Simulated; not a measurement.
# States layer by layer in Nb₂CS₂ MXene monolayer

The density of states of Nb₂CS₂ MXene monolayer, projected onto the atoms of each layer (PBE-D3(BJ), 18 × 18 k-points in the plane). Symbols along the top name the layers, the dashed line is the Fermi level. The brightest or darkest 1 % of values share one colour.

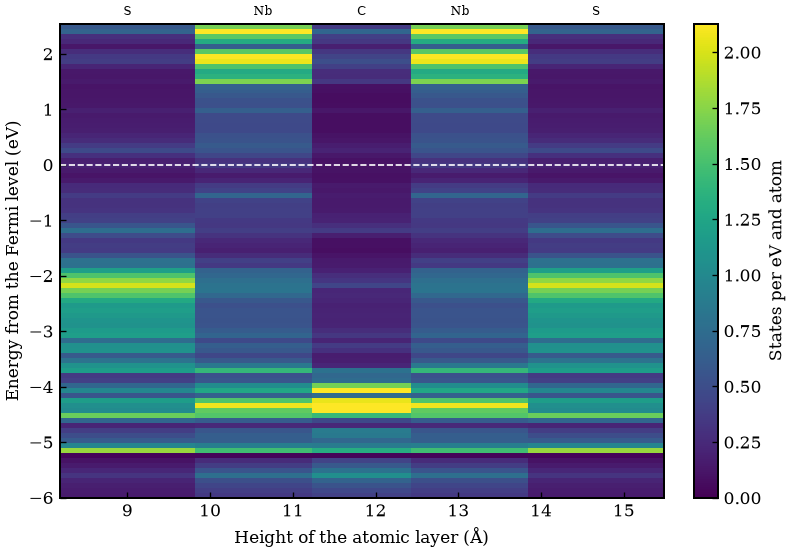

Within 1 eV of the Fermi level the Nb layers at 10.6 and 13.0 Å have the most states, 0.43 per eV and atom, and the C layer at 11.8 Å the fewest, 0.13. Only some of the empty bands were computed, so the map stops below the last of them and may lack states near its top. The sheet is a model: the run doesn't tell whether it can be made.

Cost of the run (SCF, bands and DOS, PBE-D3(BJ), Nb2CS2, 5 atoms, k-mesh 18×18×1, cutoff 420 eV): 6.6 s of wall time on 2 threads of AMD EPYC 9R45 (Zen 5), shared host.
